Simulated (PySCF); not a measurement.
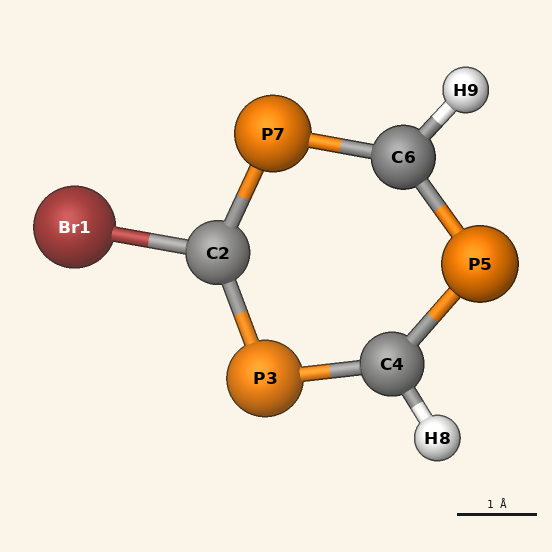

Atoms carry their numbers in the input. Geometry: a frame of a GFN2-xTB molecular-dynamics simulation, not a minimum.

### How are the neighbours of atom 2 arranged?

C2 has 3 neighbours (Br1 at 1.92, P3 at 1.73, P7 at 1.75 Å); the arrangement is trigonal planar.

### Describe the coordination of atom 7.

P7 has 2 neighbours (C2 at 1.75, C6 at 1.71 Å); the arrangement is bent.

### Describe the coordination of atom 4.

C4 has 3 neighbours (P3 at 1.69, P5 at 1.76, H8 at 1.11 Å); the arrangement is trigonal planar.

### What is the geometry at P3?

P3 has 2 neighbours (C2 at 1.73, C4 at 1.69 Å); the arrangement is bent.

### What is the dihedral angle Br1–C2–P3–C4?

177° in size, that is anti.

The PBE0/pcSseg-1 NMR shielding run behind this (9 atoms in its input) took 81 s on one thread (processor not recorded).
